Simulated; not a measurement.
## Electron scattering at the Σ11 (113) boundary in fcc Rh with Ti (substitutional)

Wanted: what the Σ11 (113) boundary in fcc Rh with Ti (substitutional) costs an interconnect.

Main program and level: unnamed code; plane-wave DFT, PBE, PAW files; relaxation of a bicrystal slab with its lowest layers held; PAW set soft_1, in the first sound run; inputs show where later runs differ.

### 1. Starting point

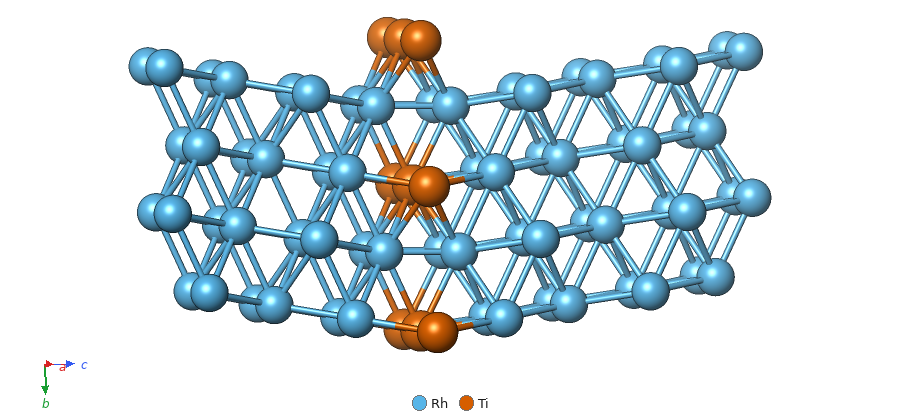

Start, viewed from the side, with the c axis across the page; rhodium blue, titanium orange. 2×2×1 cells are drawn. Some periodic images of atoms are drawn too.

The cell holds 17 atoms: 16 Rh and 1 Ti. Its edges and angles: a = 2.689 Å, b = 4.658 Å, c = 29.397 Å, α = 90.0°, β = 90.0°, γ = 73.2°. It derives from Rh. built on the (1 1 3) plane; 1 overlapping atoms removed and the grains opened by 0.05 Å. Vacuum lies along c.

### 2. Relaxing the bicrystal

The boundary is built by mirroring the lower grain in the boundary plane and removing any atoms that overlap; then the Ti is put in at the boundary. A thin bicrystal slab is relaxed first, with the lowest layers held and the upper grain free to shift and open.

input.yaml reads:

```yaml
crystal:
  lattice:
    - [2.6891977995, 0.0, 0.0]
    - [1.3445988998, 4.459530044, 0.0]
    - [0.0, 0.0, 29.3968447136]
  atoms:
    - { symbol: Rh, position: [0.9090909092, 0.1818181818, 0.1700862813] }
    - { symbol: Rh, position: [0.6363636364, 0.7272727273, 0.2090931137] }
    - { symbol: Rh, position: [0.3636363637, 0.2727272727, 0.2480999461] }
    - { symbol: Rh, position: [0.090909091, 0.8181818182, 0.2871067785] }
    - { symbol: Rh, position: [0.8181818182, 0.3636363636, 0.3261136109] }
    - { symbol: Rh, position: [0.5454545455, 0.9090909091, 0.3651204433] }
    - { symbol: Rh, position: [0.2727272727, 0.4545454545, 0.4041272757] }
    - { symbol: Ti, position: [0.0, 0.0, 0.4431341081] }
    - { symbol: Rh, position: [0.2727272727, 0.4545454545, 0.4838418033] }
    - { symbol: Rh, position: [0.5454545455, 0.9090909091, 0.5228486357] }
    - { symbol: Rh, position: [0.8181818182, 0.3636363636, 0.5618554681] }
    - { symbol: Rh, position: [0.090909091, 0.8181818182, 0.6008623005] }
    - { symbol: Rh, position: [0.3636363637, 0.2727272727, 0.6398691328] }
    - { symbol: Rh, position: [0.6363636364, 0.7272727273, 0.6788759652] }
    - { symbol: Rh, position: [0.9090909092, 0.1818181818, 0.7178827976] }
    - { symbol: Rh, position: [0.1818181819, 0.6363636363, 0.75688963] }
    - { symbol: Rh, position: [0.4545454546, 0.0909090909, 0.7958964624] }
kpoints:
  mp_grid: { grid: [9, 9, 1] }
hamiltonian:
  xc: pbe
  pseudopotentials: { kind: paw, paw: { folder: soft_1 } }
scf:
  occupations: { method: fermi_dirac, width: 0.1 }
relax:
  f_tol: 0.03
  max_steps: 80
  constraints: [{ sites: [0, 1, 2] }]
```

The run is started by

```bash
$ dft run input.yaml --threads 4 --pin off --max-ram 15360MiB --backend cpu --events-out ev --progress --plain --runs-dir out
```

Numbers of over 12 decimals in the logs are rounded to 6 here.

What it wrote:

```text
Engine: dft, aarch64-unknown-linux-gnu
Pseudopotentials: kind: paw
Pseudopotential: Rh, paw, valence charge 17, recommended cutoff 420 eV (normal), soft_1/Rh.paw
Pseudopotential: Ti, paw, valence charge 12, recommended cutoff 420 eV (normal), soft_1/Ti.paw
Functional definition: PBE
  parameter kappa = 0.804
  parameter beta = 0.066725
  exchange = pbe_x(kappa = kappa, mu = beta*pi^2/3)
  correlation = pbe_c(beta = beta)
Crystal: 17 atoms, lattice volume = 352.543 Å³
Basis set: ecut = 420 eV, 6933 PW (Γ), exchange–correlation on 36×64×400 points (8 copies of the dense FFT grid, shifted against one another)
Bands: 171, of which v1, the nominal top of the filled ones, is band 142 counted from 1 (141 counted from 0)
Symmetry: 2 space group operations
Space group: Cm (ITA 8), of the structure as read, at distance tolerance 7.1e-5 Å
k-points: 25 of 81 (time reversal used)
Non-local potential: Rh, projectors of the file, l = 0: 3, l = 1: 2, l = 2: 2, l = 3: 1
Non-local potential: Ti, projectors of the file, l = 0: 3, l = 1: 2, l = 2: 3, l = 3: 1
PAW form: soft (Blöchl's): semilocal exchange-correlation on the pseudo side does not see the compensation charge
PAW one-centre angular grid: Rh, 590 points (default); XC on 64 Gauss nodes
PAW one-centre angular grid: Ti, 590 points (default); XC on 64 Gauss nodes
Initial density: superposition of atomic densities (neutral atoms: chi_scale 0, normalization atom)
Initial wavefunctions: pseudopotential atomic-orbital guess
Functional: x = pbe(κ = 0.804, μ = 0.219515), c = pbe(β = 0.066725)
SCF iter   1: F=—  HF=-104955.495886 eV  |F-HF|=—  |Δ(HF+E_count)|=         —  Δρ=1.16e-1  dr2=3.94e2  ethr=3.10e-3  ⟨swp⟩=6.0  Hψ=14589  notcnv=0  defer=28
preconditioner: auto → LDOS  [metal: Δε(μ)=0.007 eV  Ē_g=5.427 eV  σ=0.100 eV  W_gap=0.02  n_scr=102 (ndim 8)  ℏωp=24.1 eV  f_vac=0.297  D(μ)=22.68/eV (n_scr^D=266)  β→1.0]
SCF iter   2: F=—  HF=-104957.864751 eV  |F-HF|=—  |Δ(HF+E_count)|=    2.37e0  Δρ=1.19e-1  dr2=7.24e1  ethr=3.10e-3  ⟨swp⟩=3.2  Hψ=11592  notcnv=0  defer=78
SCF iter   3: F=—  HF=-104944.678504 eV  |F-HF|=—  |Δ(HF+E_count)|=    1.32e1  Δρ=2.62e-2  dr2=5.03e0  ethr=3.10e-3  ⟨swp⟩=2.1  Hψ=9090  notcnv=0  defer=114
SCF iter   4: F=—  HF=-104944.195340 eV  |F-HF|=—  |Δ(HF+E_count)|=   4.83e-1  Δρ=3.72e-3  dr2=6.65e-1  ethr=1.77e-3  ⟨swp⟩=2.5  Hψ=6779  notcnv=0  defer=114
SCF iter   5: F=—  HF=-104944.191611 eV  |F-HF|=—  |Δ(HF+E_count)|=   3.73e-3  Δρ=1.57e-3  dr2=2.66e-2  ethr=2.34e-4  ⟨swp⟩=1.7  Hψ=4849  notcnv=0  defer=110
SCF iter   6: F=—  HF=-104944.190786 eV  |F-HF|=—  |Δ(HF+E_count)|=   8.25e-4  Δρ=6.19e-4  dr2=5.20e-3  ethr=9.37e-6  ⟨swp⟩=2.1  Hψ=5959  notcnv=0  defer=110
SCF iter   7: F=—  HF=-104944.190210 eV  |F-HF|=—  |Δ(HF+E_count)|=   5.76e-4  Δρ=4.46e-4  dr2=1.06e-3  ethr=1.83e-6  ⟨swp⟩=2.0  Hψ=7548  notcnv=0  defer=110
SCF iter   8: F=—  HF=-104944.189978 eV  |F-HF|=—  |Δ(HF+E_count)|=   2.33e-4  Δρ=1.69e-4  dr2=2.40e-4  ethr=3.73e-7  ⟨swp⟩=2.8  Hψ=7615  notcnv=0  defer=110
SCF iter   9: F=—  HF=-104944.189941 eV  |F-HF|=—  |Δ(HF+E_count)|=   3.68e-5  Δρ=6.21e-5  dr2=3.04e-5  ethr=8.45e-8  ⟨swp⟩=2.6  Hψ=7788  notcnv=0  defer=110
SCF iter  10: F=-104944.189932 eV  HF=-104944.189939 eV  |F-HF|=7.17e-6  |Δ(HF+E_count)|=   2.42e-6  Δρ=3.10e-5  dr2=8.74e-6  ethr=7.92e-9  ⟨swp⟩=4.8  Hψ=13949  notcnv=0
SCF 1 converged in 10 iterations: F = -104944.189932 eV  dr2 = 8.74e-6
  greatest PAW one-centre occupation: 1.000 electrons in one spin orbital (limit 2), on the Rh atom at site 6 (counted from 0), in its partial waves of l = 0
relax step   1: F+E_penalty+E_count = -104944.18993154 eV  Δ(F+E_penalty+E_count) = +0.000e0 eV  max|allowed force component| = 2.423e0 eV/Å  Δτ_max = 0.0000 Å  (10 SCF iters, dr2 threshold 2.25e-5 eV, accepted)
Initial density: handed on by an earlier stage of this run
Initial wavefunctions: those handed on with the density
iter 1 solved again at ethr=1.17e-3 eV; its pass at ethr=3.10e-3 eV (dr2=3.32e0 eV) is discarded
SCF iter   1: F=—  HF=-104944.692272 eV  |F-HF|=—  |Δ(HF+E_count)|=         —  Δρ=1.77e-2  dr2=3.32e0  ethr=1.17e-3  ⟨swp⟩=1.0  Hψ=15721  notcnv=0  defer=95
preconditioner: auto → LDOS  [metal: Δε(μ)=0.001 eV  Ē_g=5.306 eV  σ=0.100 eV  W_gap=0.00  n_scr=102 (ndim 8)  ℏωp=24.1 eV  f_vac=0.295  D(μ)=25.27/eV (n_scr^D=304)  β→1.0]
SCF iter   2: F=—  HF=-104944.617887 eV  |F-HF|=—  |Δ(HF+E_count)|=   7.44e-2  Δρ=7.81e-3  dr2=4.42e-1  ethr=1.17e-3  ⟨swp⟩=2.1  Hψ=6520  notcnv=0  defer=95
SCF iter   3: F=—  HF=-104944.588335 eV  |F-HF|=—  |Δ(HF+E_count)|=   2.96e-2  Δρ=5.83e-3  dr2=1.79e-1  ethr=1.56e-4  ⟨swp⟩=2.6  Hψ=8376  notcnv=0  defer=97
SCF iter   4: F=—  HF=-104944.545280 eV  |F-HF|=—  |Δ(HF+E_count)|=   4.31e-2  Δρ=7.85e-4  dr2=5.35e-3  ethr=6.30e-5  ⟨swp⟩=3.0  Hψ=7614  notcnv=0  defer=99
SCF iter   5: F=—  HF=-104944.543839 eV  |F-HF|=—  |Δ(HF+E_count)|=   1.44e-3  Δρ=2.02e-4  dr2=4.33e-4  ethr=1.89e-6  ⟨swp⟩=2.6  Hψ=7699  notcnv=0  defer=100
SCF iter   6: F=-104944.543797 eV  HF=-104944.543846 eV  |F-HF|=4.98e-5  |Δ(HF+E_count)|=   7.15e-6  Δρ=7.38e-5  dr2=6.08e-5  ethr=3.52e-8  ⟨swp⟩=3.5  Hψ=16513  notcnv=0
SCF 2 converged in 6 iterations: F = -104944.543797 eV  dr2 = 6.08e-5
  greatest PAW one-centre occupation: 1.000 electrons in one spin orbital (limit 2), on the Rh atom at site 14 (counted from 0), in its partial waves of l = 0
relax step   2: F+E_penalty+E_count = -104944.54379662 eV  Δ(F+E_penalty+E_count) = -3.539e-1 eV  max|allowed force component| = 4.946e-1 eV/Å  Δτ_max = 0.1945 Å  (6 SCF iters, dr2 threshold 1.00e-4 eV, accepted)
iter 1 solved again at ethr=2.04e-3 eV; its pass at ethr=3.10e-3 eV (dr2=5.78e0 eV) is discarded
SCF iter   1: F=—  HF=-104944.716664 eV  |F-HF|=—  |Δ(HF+E_count)|=         —  Δρ=1.63e-2  dr2=5.80e0  ethr=2.04e-3  ⟨swp⟩=1.0  Hψ=15727  notcnv=0  defer=80
preconditioner: auto → LDOS  [metal: Δε(μ)=0.005 eV  Ē_g=5.248 eV  σ=0.100 eV  W_gap=0.01  n_scr=102 (ndim 8)  ℏωp=24.1 eV  f_vac=0.290  D(μ)=25.67/eV (n_scr^D=304)  β→1.0]
SCF iter   2: F=—  HF=-104944.621951 eV  |F-HF|=—  |Δ(HF+E_count)|=   9.47e-2  Δρ=5.54e-3  dr2=1.43e-1  ethr=2.04e-3  ⟨swp⟩=2.0  Hψ=4575  notcnv=0  defer=80
SCF iter   3: F=—  HF=-104944.598954 eV  |F-HF|=—  |Δ(HF+E_count)|=   2.30e-2  Δρ=3.29e-3  dr2=5.60e-2  ethr=5.02e-5  ⟨swp⟩=2.5  Hψ=8467  notcnv=0  defer=87
SCF iter   4: F=—  HF=-104944.587980 eV  |F-HF|=—  |Δ(HF+E_count)|=   1.10e-2  Δρ=7.80e-4  dr2=4.53e-3  ethr=1.97e-5  ⟨swp⟩=2.2  Hψ=6956  notcnv=0  defer=87
SCF iter   5: F=—  HF=-104944.586505 eV  |F-HF|=—  |Δ(HF+E_count)|=   1.48e-3  Δρ=2.31e-4  dr2=5.10e-4  ethr=1.59e-6  ⟨swp⟩=2.8  Hψ=7125  notcnv=0  defer=97
SCF iter   6: F=—  HF=-104944.586500 eV  |F-HF|=—  |Δ(HF+E_count)|=   4.65e-6  Δρ=1.04e-4  dr2=7.80e-5  ethr=1.80e-7  ⟨swp⟩=2.3  Hψ=6592  notcnv=0  defer=97
SCF iter   7: F=-104944.586495 eV  HF=-104944.586499 eV  |F-HF|=4.13e-6  |Δ(HF+E_count)|=   1.25e-6  Δρ=2.69e-5  dr2=5.51e-6  ethr=5.38e-9  ⟨swp⟩=5.0  Hψ=14774  notcnv=0
SCF 3 converged in 7 iterations: F = -104944.586495 eV  dr2 = 5.51e-6
relax step   3: F+E_penalty+E_count = -104944.58649463 eV  Δ(F+E_penalty+E_count) = -4.270e-2 eV  max|allowed force component| = 6.457e-2 eV/Å  Δτ_max = 0.1614 Å  (7 SCF iters, dr2 threshold 1.53e-5 eV, accepted)
SCF iter   1: F=—  HF=-104944.588340 eV  |F-HF|=—  |Δ(HF+E_count)|=         —  Δρ=9.43e-4  dr2=9.96e-3  ethr=8.82e-5  ⟨swp⟩=2.1  Hψ=7510  notcnv=0  defer=96
preconditioner: auto → LDOS  [metal: Δε(μ)=0.008 eV  Ē_g=5.238 eV  σ=0.100 eV  W_gap=0.02  n_scr=102 (ndim 8)  ℏωp=24.1 eV  f_vac=0.290  D(μ)=25.99/eV (n_scr^D=306)  β→1.0]
SCF iter   2: F=—  HF=-104944.588092 eV  |F-HF|=—  |Δ(HF+E_count)|=   2.48e-4  Δρ=3.64e-4  dr2=1.26e-3  ethr=3.51e-6  ⟨swp⟩=2.1  Hψ=6036  notcnv=0  defer=96
SCF iter   3: F=—  HF=-104944.588022 eV  |F-HF|=—  |Δ(HF+E_count)|=   7.05e-5  Δρ=2.66e-4  dr2=4.05e-4  ethr=4.42e-7  ⟨swp⟩=2.6  Hψ=7597  notcnv=0  defer=96
SCF iter   4: F=—  HF=-104944.587934 eV  |F-HF|=—  |Δ(HF+E_count)|=   8.75e-5  Δρ=3.96e-5  dr2=1.64e-5  ethr=1.42e-7  ⟨swp⟩=3.1  Hψ=7727  notcnv=0  defer=96
SCF iter   5: F=—  HF=-104944.587248 eV  |F-HF|=—  |Δ(HF+E_count)|=   6.87e-4  Δρ=9.29e-6  dr2=6.89e-7  ethr=5.77e-9  ⟨swp⟩=2.7  Hψ=7105  notcnv=0  defer=96
SCF iter   6: F=-104944.587247 eV  HF=-104944.587248 eV  |F-HF|=7.73e-8  |Δ(HF+E_count)|=   2.42e-8  Δρ=3.53e-6  dr2=8.79e-8  ethr=3.52e-11  ⟨swp⟩=5.0  Hψ=15495  notcnv=0
SCF 4 converged in 6 iterations: F = -104944.587247 eV  dr2 = 8.79e-8
relax step   4: F+E_penalty+E_count = -104944.58724744 eV  Δ(F+E_penalty+E_count) = -7.528e-4 eV  max|allowed force component| = 1.943e-2 eV/Å  Δτ_max = 0.0121 Å  (6 SCF iters, accepted)
SCF converged after 6 iterations
Free energy (F): -104944.587247 eV
Harris-Foulkes:  -104944.587248 eV  (|F-HF|=7.73e-8)
Internal energy: -104943.728848 eV  (E = F + TS)
E sigma→0 (E₀):  -104944.158048 eV
Entropy (-TS):   -0.858400 eV (-50.494 meV/atom)
Fermi energy:    13.037648 eV
--- Per-component energies (eV) ---
  E_band       = -4011.314035
  E_kinetic    = 8872.004267
  E_local      = -322856.824347  (includes V_loc(G=0)·N_el)
  E_nonlocal   = 4838.194035
  E_hartree    = 157062.738455
  E_xc         = -3339.681874
  E_vxc        = -4189.842126  (∫ρ·V_xc dr)
  E_paw        = -58697.505955  (= ΣΔE_a)
  E_vpaw       = -4800.302545  (= ΣTr[D̂ρ^β])
  E_aug_tail   = 0.001226  (compensation charges beyond the density's cutoff)
  E_ewald      = 109177.345345
  E_smearing   = -0.858400  (= −TS)
  E_closure    = -0.000000  (closes the sum)
  Σ components = -104944.587247   (vs F -104944.587247, Δ=0.00e0)
--- Forces (eV/Å), atoms counted from 1 ---
  atom   1  Rh    -0.00000000    -0.03557150     0.66548088
  atom   2  Rh    -0.00000000    -0.00967872    -0.34047322
  atom   3  Rh     0.00000000     0.04663067    -0.32216061
  atom   4  Rh    -0.00000000    -0.00009900    -0.00224565
  atom   5  Rh     0.00000000     0.00110762    -0.00443858
  atom   6  Rh     0.00000000     0.00037634    -0.00308730
  atom   7  Rh    -0.00000000    -0.00205009     0.00983389
  atom   8  Ti     0.00000000     0.00285692     0.00938064
  atom   9  Rh    -0.00000000    -0.00197207    -0.00113062
  atom  10  Rh     0.00000000     0.00194391     0.00517606
  atom  11  Rh     0.00000000     0.00170591    -0.00333995
  atom  12  Rh    -0.00000000    -0.00209165    -0.01942534
  atom  13  Rh    -0.00000000    -0.00539077    -0.00954195
  atom  14  Rh    -0.00000000    -0.00216694     0.00572370
  atom  15  Rh     0.00000000     0.00141578     0.00153549
  atom  16  Rh     0.00000000     0.00056007     0.00841447
  atom  17  Rh     0.00000000     0.00245859     0.00035368
  max |Σ_I F_I| component: 5.56e-5 eV/Å
--- Relaxed structure (4 steps of the walk, 4 accepted, 0 SCFs on fresh bases) ---
  F+E_penalty+E_count = -104944.58724744 eV   max|allowed force component| = 1.943e-2 eV/Å
  atoms:
    - { symbol: Rh, position: [0.9090909091, 0.1818181818, 0.1700862813] }
    - { symbol: Rh, position: [0.63636363635, 0.7272727273, 0.2090931137] }
    - { symbol: Rh, position: [0.36363636365, 0.272727, 0.2480999461] }
    - { symbol: Rh, position: [0.091858, 0.816285, 0.287412] }
    - { symbol: Rh, position: [0.819710, 0.360581, 0.327486] }
    - { symbol: Rh, position: [0.545454, 0.909092, 0.368257] }
    - { symbol: Rh, position: [0.273979, 0.452041, 0.404623] }
    - { symbol: Ti, position: [0.00534816, -0.010696, 0.448848] }
    - { symbol: Rh, position: [0.273403, 0.453194, 0.492973] }
    - { symbol: Rh, position: [0.544798, 0.910404, 0.529175] }
    - { symbol: Rh, position: [0.819945, 0.360110, 0.569714] }
    - { symbol: Rh, position: [0.092119, 0.815762, 0.610900] }
    - { symbol: Rh, position: [0.364012, 0.271976, 0.649784] }
    - { symbol: Rh, position: [0.636176, 0.727647, 0.688624] }
    - { symbol: Rh, position: [0.907056, 0.185888, 0.727969] }
    - { symbol: Rh, position: [0.182315, 0.635369, 0.768759] }
    - { symbol: Rh, position: [0.455606, 0.088788, 0.803025] }
```

The job ended after 3.1 min (4 threads of Arm Neoverse V1, shared host; peak memory 2 GiB; 12 min of CPU time).

The steps of the relaxation:

```
step  energy less that of the first step (eV)  largest force component (eV/Å)
   1                                   0.0000                          2.4230
   2                                  -0.3539                          0.4946
   3                                  -0.3966                          0.0646
   4                                  -0.3973                          0.0194
```

The run keeps the 2 symmetry operations that it works with, so distortions that break them were not tested.

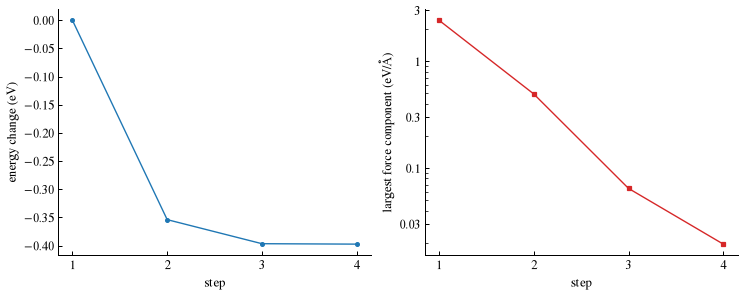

Energy and largest force along the relaxation.

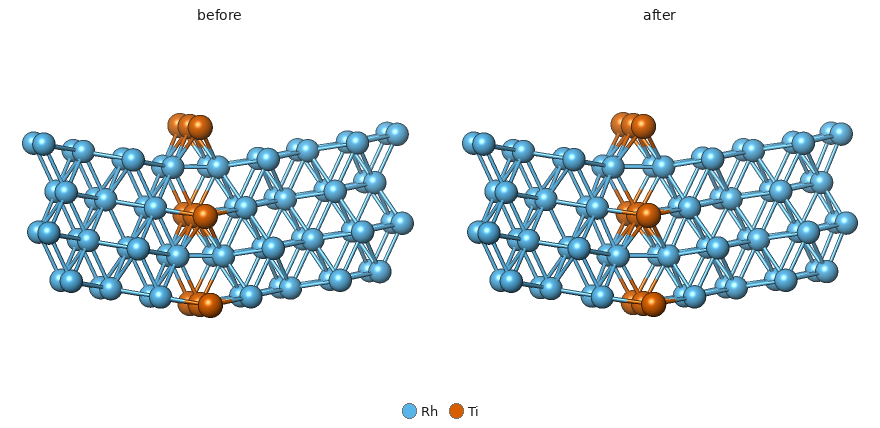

The structure before and after the relaxation, drawn at the same scale.

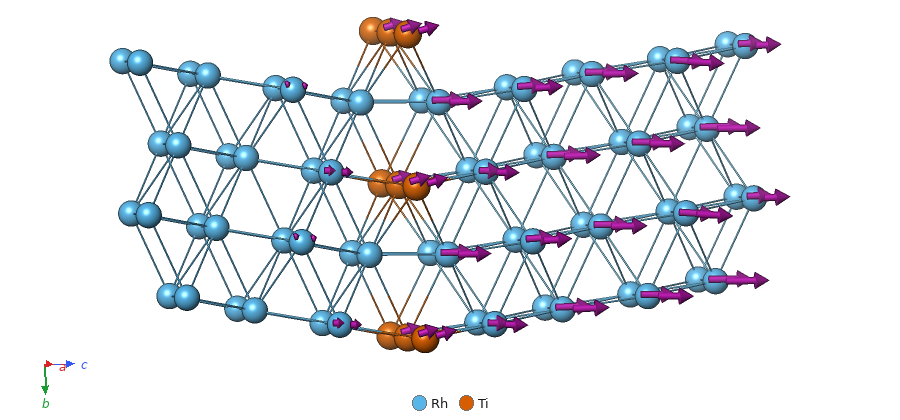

Displacements in the relaxation, exaggerated; the longest in the cell stands for 0.35 Å. 2×2×1 cells are drawn. Some periodic images of atoms are drawn too.

The atoms that moved most (Å):

```
atom     dx      dy     dz  length
Rh16  0.000  -0.004  0.349   0.349
Rh15  0.000   0.018  0.296   0.297
Rh12  0.000  -0.011  0.295   0.295
Rh13  0.000  -0.003  0.291   0.291
Rh14  0.000   0.002  0.287   0.287
 Rh9  0.000  -0.006  0.268   0.268
Rh11  0.000  -0.016  0.231   0.232
Rh17  0.000  -0.009  0.210   0.210
```

Final coordinates:

```cif
data_structure
_symmetry_space_group_name_H-M 'P 1'
_symmetry_Int_Tables_number 1
_cell_length_a 2.6892
_cell_length_b 4.6578
_cell_length_c 29.3968
_cell_angle_alpha 90.000
_cell_angle_beta 90.000
_cell_angle_gamma 73.221
_cell_volume 352.54
loop_
_atom_site_label
_atom_site_type_symbol
_atom_site_fract_x
_atom_site_fract_y
_atom_site_fract_z
_atom_site_occupancy
Rh1 Rh 0.90909 0.18182 0.17009 1
Rh2 Rh 0.63636 0.72727 0.20909 1
Rh3 Rh 0.36364 0.27273 0.24810 1
Rh4 Rh 0.09186 0.81628 0.28741 1
Rh5 Rh 0.81971 0.36058 0.32749 1
Rh6 Rh 0.54545 0.90909 0.36826 1
Rh7 Rh 0.27398 0.45204 0.40462 1
Ti8 Ti 0.00535 0.98930 0.44885 1
Rh9 Rh 0.27340 0.45319 0.49297 1
Rh10 Rh 0.54480 0.91040 0.52918 1
Rh11 Rh 0.81995 0.36011 0.56971 1
Rh12 Rh 0.09212 0.81576 0.61090 1
Rh13 Rh 0.36401 0.27198 0.64978 1
Rh14 Rh 0.63618 0.72765 0.68862 1
Rh15 Rh 0.90706 0.18589 0.72797 1
Rh16 Rh 0.18232 0.63537 0.76876 1
Rh17 Rh 0.45561 0.08879 0.80302 1
```

This step gave:

* free energy: -104944.5872 eV
* energy at zero smearing: -104944.1580 eV
* Fermi energy: 13.04 eV

The largest force component on a free atom ends at 0.019 eV/Å, under the tolerance of 0.03, after 4 steps.

(Continued in part 2 of 2.)

[Logs are printed without paths, hosts, clocks, repeated set-up lines and the standing remarks that a program may print on its own settings, such as how far it seeks lower states.]

[Hosts, paths, dates, database ids (printed as entryN), source tags and the programs' standing remarks are cut or masked in the printed files.]
